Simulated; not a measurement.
## CH4AlClO: a changed input and its effect

System: CH4AlClO.
Method of the first run: RKS B3LYP-D4/6-31G.

The geometry comes from this level: PBE0-D4/def2-TZVP. Text and figures count atoms from 1; the logs count them from 0 in places.

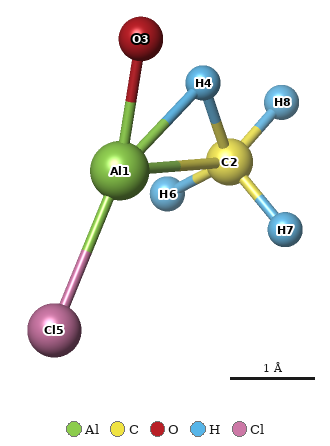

Figure 1. The input geometry (ball-and-stick view, seen at a tilt; atoms are numbered from 1 in the order of the input). Sticks mark near contacts. Bond lengths as drawn: Al–C 2.16 Å, Al–Cl 2.07 Å, Al–H 1.70 Å, Al–O 1.62 Å and C–H 1.09 to 1.29 Å.

## Input file, the first run
```yaml
crystal:
  periodic: [false, false, false]
  atoms:
    - {symbol: Al, position_ang: [-0.822762, 0.969360, -0.184958]}
    - {symbol: C, position_ang: [0.572947, -0.646451, 0.154041]}
    - {symbol: O, position_ang: [-1.361079, 0.251790, -1.534999]}
    - {symbol: H, position_ang: [-0.266702, -0.510397, -0.810060]}
    - {symbol: Cl, position_ang: [-0.696704, 2.415223, 1.293578]}
    - {symbol: H, position_ang: [0.217902, -0.874353, 1.163367]}
    - {symbol: H, position_ang: [1.461200, -0.009605, 0.200460]}
    - {symbol: H, position_ang: [0.895098, -1.595566, -0.281330]}
basis:
  gaussian: {orbitals: 6-31G}
hamiltonian: {xc: {name: B3LYP}, dispersion: d4}
```

Command:
```bash
dft run in.yaml --threads 4 --pin off --events-out ev --progress --plain --max-ram 9574MiB
```

Hardware: 4 threads of Arm Neoverse V1, 23 GiB of memory available, shared host.

## Output (the first run)
```
Functional definition: B3LYP
  parameter a0 = 0.2
  parameter ax = 0.72
  parameter ac = 0.81
  exchange = (1 - a0 - ax)*slater_x + ax*b88_x + a0*exact_x
  correlation = (1 - ac)*vwn_rpa_c + ac*lyp_c
609 factors; integrals over basis functions are off by at most 1.9e-4 eV
mean field evaluation 1: about -22255.0611 eV, gradient 7.4e1 eV
mean field evaluation 2: about -22102.7911 eV, gradient 1.9e2 eV
mean field evaluation 4: about -22266.5467 eV, gradient 1.4e1 eV
mean field evaluation 8: about -22267.2095 eV, gradient 1.2e0 eV
mean field evaluation 16: about -22267.2132 eV, gradient 2.8e-5 eV
mean field -22267.21318813 eV, -818.3049914044 hartree, gradient 2.8e-5 eV, S^2 0.000000; 0 other end points of the search recorded, 0 dependent functions left out
reference -22267.21342875 eV, -818.3050002471 hartree; 24, 24 occupied and 28, 28 virtual orbitals, 609 factors
Total energy: -22267.45150373 eV, -818.3137493414 hartree
```

The input of the second run differs as follows (lines with − go, lines with + come):
```diff
-    - {symbol: Al, position_ang: [-0.822762, 0.969360, -0.184958]}
-    - {symbol: C, position_ang: [0.572947, -0.646451, 0.154041]}
-    - {symbol: O, position_ang: [-1.361079, 0.251790, -1.534999]}
-    - {symbol: H, position_ang: [-0.266702, -0.510397, -0.810060]}
-    - {symbol: Cl, position_ang: [-0.696704, 2.415223, 1.293578]}
-    - {symbol: H, position_ang: [0.217902, -0.874353, 1.163367]}
-    - {symbol: H, position_ang: [1.461200, -0.009605, 0.200460]}
-    - {symbol: H, position_ang: [0.895098, -1.595566, -0.281330]}
+    - {symbol: Al, position_ang: [-0.502976, 0.637124, -0.072300]}
+    - {symbol: C, position_ang: [0.839033, -0.615519, 0.543034]}
+    - {symbol: O, position_ang: [-1.432726, 0.463840, -1.472795]}
+    - {symbol: H, position_ang: [-1.360266, -0.280624, -2.067142]}
+    - {symbol: Cl, position_ang: [-0.895409, 2.377018, 1.025209]}
+    - {symbol: H, position_ang: [0.609512, -0.956247, 1.556712]}
+    - {symbol: H, position_ang: [1.819253, -0.131888, 0.588156]}
+    - {symbol: H, position_ang: [0.923481, -1.493705, -0.100774]}
```

What does this change do to the results?

With the same method and basis, the second run lies 76.5 kcal/mol lower.

## Output (the second run)
```
Functional definition: B3LYP
  parameter a0 = 0.2
  parameter ax = 0.72
  parameter ac = 0.81
  exchange = (1 - a0 - ax)*slater_x + ax*b88_x + a0*exact_x
  correlation = (1 - ac)*vwn_rpa_c + ac*lyp_c
609 factors; integrals over basis functions are off by at most 2.5e-4 eV
mean field evaluation 1: about -22260.4898 eV, gradient 6.9e1 eV
mean field evaluation 2: about -22239.3950 eV, gradient 1.2e2 eV
mean field evaluation 4: about -22270.3695 eV, gradient 5.4e0 eV
mean field evaluation 8: about -22270.5358 eV, gradient 3.4e-1 eV
mean field evaluation 16: about -22270.5362 eV, gradient 1.9e-5 eV
mean field -22270.53615693 eV, -818.4271082557 hartree, gradient 1.9e-5 eV, S^2 0.000000; 0 other end points of the search recorded, 0 dependent functions left out
reference -22270.53640960 eV, -818.4271175409 hartree; 24, 24 occupied and 28, 28 virtual orbitals, 609 factors
Total energy: -22270.76900933 eV, -818.4356654235 hartree
```

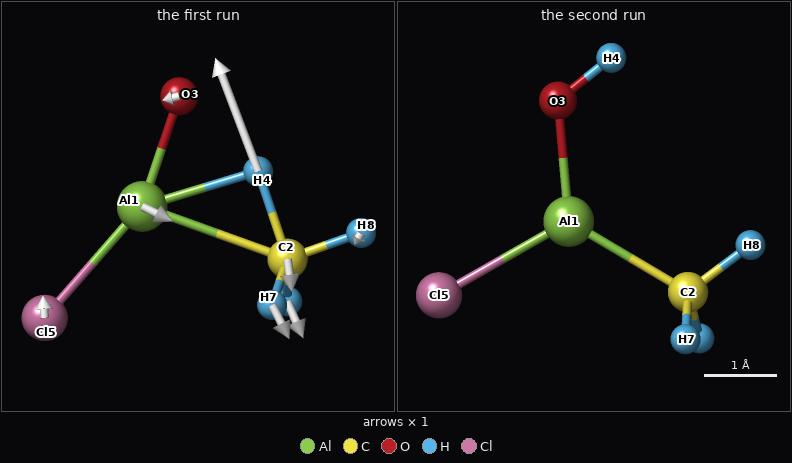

Figure 2. The two input geometries at one scale (ball-and-stick view, seen at a tilt). The white arrows on the first give the shifts of the atoms after the best rigid fit, at true length. An H atom moves most after the best rigid fit: 1.69 Å. Largest moves by element: H 1.69 Å, Al 0.48 Å, C 0.47 Å, Cl 0.32 Å, O 0.25 Å. Among the contacts that change: C–H 1.286 → 3.430 Å, Al–H 1.700 → 2.357 Å, H–O 1.518 → 0.955 Å, Al–C 2.162 → 1.936 Å.

## The two runs side by side

```tsv
quantity	the first run	the second run
outcome	converged	converged
total energy (hartree)	−818.313749	−818.435665
basis functions	52	52
wall time (shared host)	0.7 s	0.65 s
```
